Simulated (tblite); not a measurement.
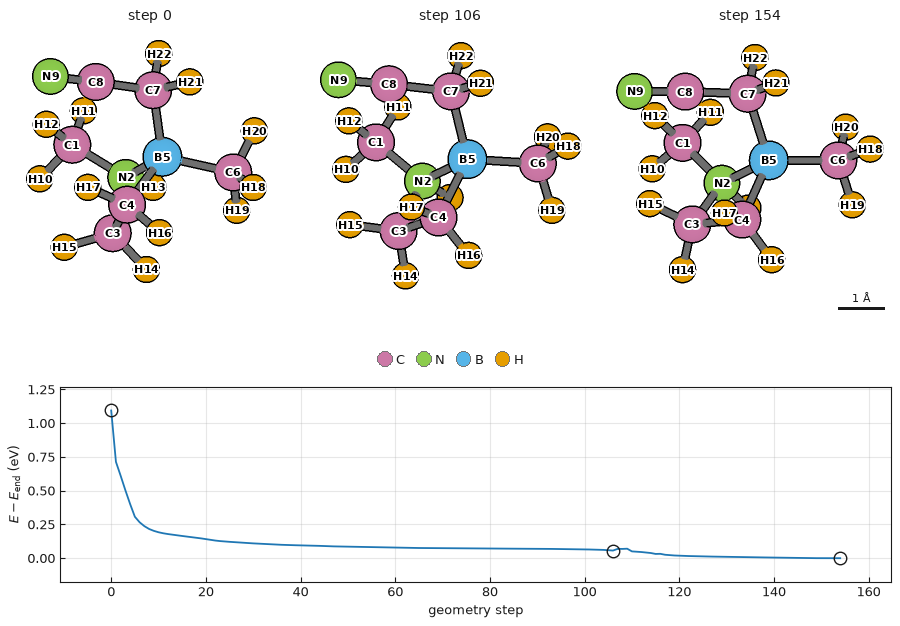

Frames of a relaxation of C$_{6}$H$_{13}$BN$_{2}$, marked on the history of the run. The picture is a ball-and-stick view, seen at a tilt.

Level of theory: GFN2-xTB geometry optimisation, gas phase in tblite. 

### What happens along the run?

The largest move after the best rigid fit is that of H14, 1.41 Å. Largest moves by element: H 1.41 Å, N 0.64 Å, C 0.59 Å, B 0.22 Å. Among the contacts that change: N2–B5 1.509 → 1.673 Å, B5–C7 1.570 → 1.639 Å, C4–B5 1.578 → 1.634 Å, C7–C8 1.473 → 1.427 Å. Bond angles that change, for instance: N2–B5–C7 118.9° → 110.7°, N2–C1–H12 116.8° → 109.2°, H18–C6–H20 113.2° → 106.6°. Among other motions, torsion angles change about N2–C3 by about 45°, N2–B5 by about 35°, C3–C4 by about 35°. Over 154 geometry steps the energy falls by 1.094 eV. The run took 0.96 s on 1 thread of Intel(R) Xeon(R) 6975P-C, with other jobs on the host. From step 0 to 106: H18 moves most (1.00 Å), energy −1.038 eV. From step 106 to 154: H atoms move most (0.55 Å), energy −0.057 eV.
